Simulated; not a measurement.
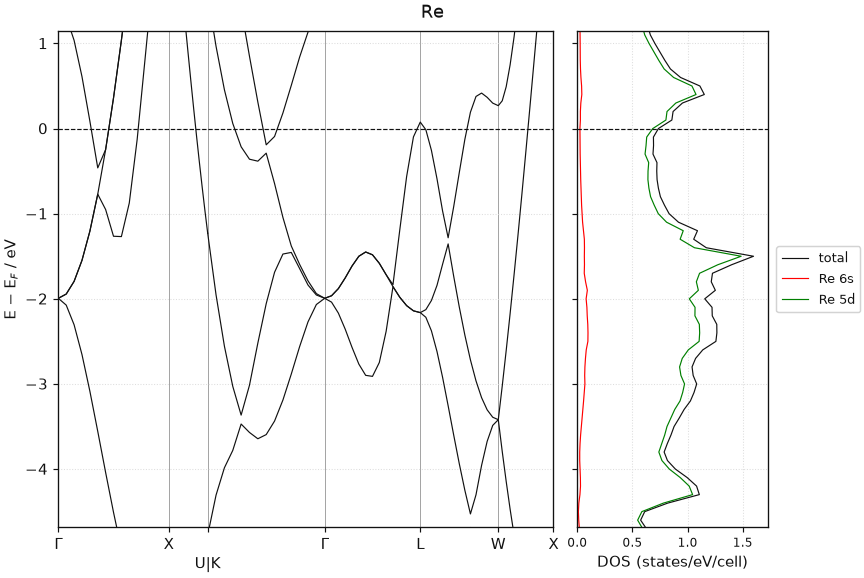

Band structure and density of states. Energies are counted from the Fermi level. The partial curves are projected on Löwdin-orthogonalised atomic shells.

The material is Re, space group Fm-3m, 1 atom in the cell, fcc type.

Computed with an electronic-structure code: DFT r2SCAN, scalar-relativistic, plane waves, PAW, no spin polarisation, 18×18×18 k mesh, 600 eV cutoff, Gaussian smearing of 0.05 eV.

> Is there a gap at the Fermi level?

A metal: 3 bands cross the Fermi level along this path.

> Which levels at L lie nearest to the Fermi level?

At L the nearest levels lie 2.16 eV below and 0.08 eV above the Fermi level.

> On which lines of the path do bands cross the Fermi level?

Bands cross the Fermi level on every line of the path.

Spin-orbit coupling is left out, which matters for Re.

The r2SCAN single point behind this took 11 s of wall time on 2 threads (processor not recorded). The program was a development build.
